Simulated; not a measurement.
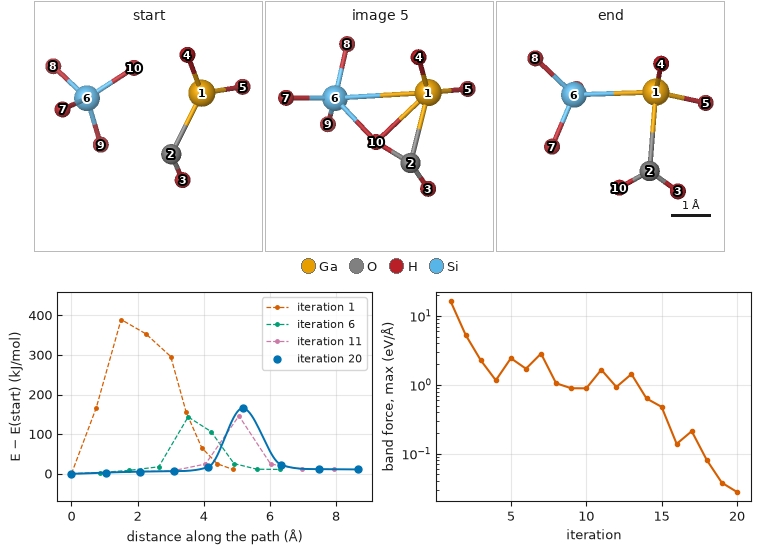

A nudged-elastic-band calculation for GaSiH₇O, made up at the start of GaH₃O and SiH4. Images are numbered from 0 (start) to 8 (end). The plot follows the band through its iterations. A ball-and-stick model, seen at a tilt.

Method: RKS BHLYP-D4/def2-mTZVP. Set-up: 7 movable images; climbing image; force threshold 0.03 eV/Å; iteration limit 53; starting path through a guess of the saddle point.

Question: Did the band converge, and can the barrier be trusted?

Answer: The result is final at these settings. The band converged in 20 iterations. The largest component of the band force went from 16 to 0.028 eV/Å. The climbing image converged on the top of the path. Its vibrational analysis gives one imaginary mode (1661i cm⁻¹), as a transition state must have. The first iteration put the highest image at 389.4 kJ/mol. Forward barrier 165.3 kJ/mol, backward barrier 154.4 kJ/mol, with image 5 at the top; the reaction energy is +10.8 kJ/mol.

Limits of the set-up: the start holds two separate molecules, 2.3 Å apart at their closest, whose relative position is a soft coordinate.

Cost: 6.3 min on 2 threads of Arm Neoverse V2, on a shared host, peak memory 0.24 GiB.
